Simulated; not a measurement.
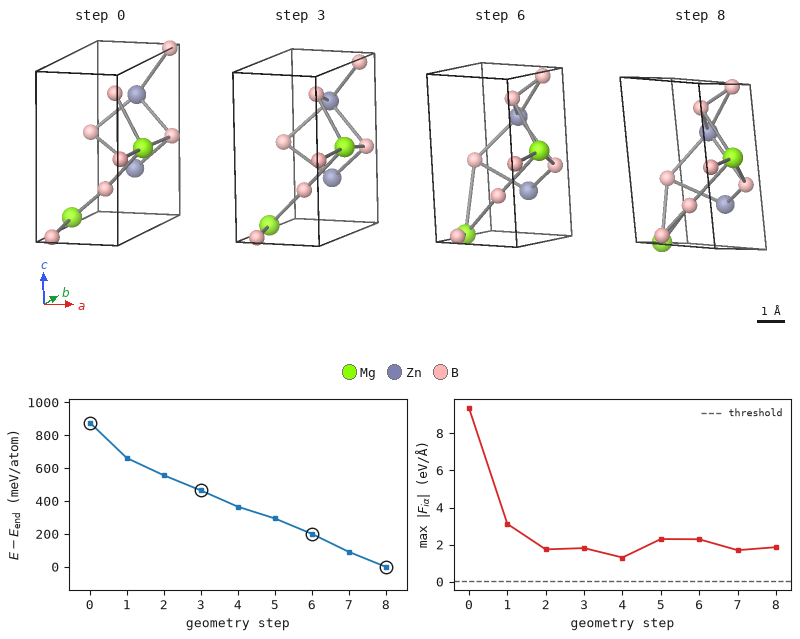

Frames of a relaxation of solid MgZnB3 (a generated structure, set up in P1) (coarse preliminary run), marked on the history of the run. A ball-and-stick model of the cell of the calculation, seen slightly off an axis.

These are results of DFT PBE, scalar-relativistic, plane waves, PAW, not measurements. (plane-wave cutoff 420 eV; k-point mesh 6 × 4 × 4; occupations gaussian; smearing width 0.2 eV; no spin polarisation; cell and atoms relaxed; force threshold 0.025 eV/Å; at most 60 steps)

**Describe the path.**

The run was cut off at its time limit before the relaxation converged, so the last structure is only a point on the way. A B atom moves most relative to the cell: 0.92 Å roughly along [0 3 1]. By element the largest moves are B 0.92 Å, Mg 0.46 Å, Zn 0.32 Å. The volume changes by −13.3 %, with a 3.299 → 3.243 Å (−1.7 %), b 6.123 → 5.738 Å (−6.3 %), c 6.589 → 6.724 Å (+2.0 %), α 90.4° → 112.5°, β 88.1° → 90.5°, γ 88.9° → 93.7°. Some distances before and after: B–Zn 4.165 → 2.640 Å, B–B 3.040 → 1.571 Å, B–B 3.037 → 1.656 Å, B–Mg 3.580 → 2.458 Å. New bonds form: B–B (3.04 → 1.57 Å), B–B (3.04 → 1.66 Å), B–Mg (3.58 → 2.46 Å), B–Zn (2.79 → 2.31 Å). Bond angles that change, for instance: B–Mg–B 89.7° → 150.9°, Mg–B–B 153.7° → 95.3°, Mg–B–Zn 103.0° → 147.4°. The space group stays P1 (No. 1). Over 8 geometry steps the energy falls by 878 meV per atom. The largest force component goes from 9.4 to 1.9 eV/Å. The pressure goes from 10.06 to 4.85 GPa. From step 0 to 3: a B atom moves most (0.56 Å), volume −1.0 %, energy −413 meV per atom. From step 3 to 6: a B atom moves most (0.40 Å), volume −4.5 %, energy −264 meV per atom. From step 6 to 8: B atoms move most (0.28 Å), volume −8.3 %, energy −201 meV per atom.

```
step  E − E(0), meV/atom  largest force component, eV/Å  pressure, GPa  volume, Å³/atom
   0                0.00                         9.3584          10.06           13.297
   1             -215.91                         3.1181           5.24           13.080
   2             -321.01                         1.7442           2.11           13.138
   3             -412.82                         1.8149           0.09           13.164
   4             -512.03                         1.3068          -1.06           13.156
   5             -583.41                         2.3011          -0.07           13.089
   6             -677.14                         2.2918           0.28           12.571
   7             -786.87                         1.7023           0.75           12.038
   8             -878.02                         1.8639           4.85           11.530
```

The PBE cell relaxation behind this (10 atoms in its input) was stopped at its time limit after 5.9 min of wall time on one thread of Arm Neoverse V2, with a peak memory of 0.48 GiB. Command: `dft run input.yaml --threads 1 --pin off --max-ram 2560MiB --backend cpu --events-out ev --progress --plain --runs-dir out`. The host was shared, and the program was a development build.
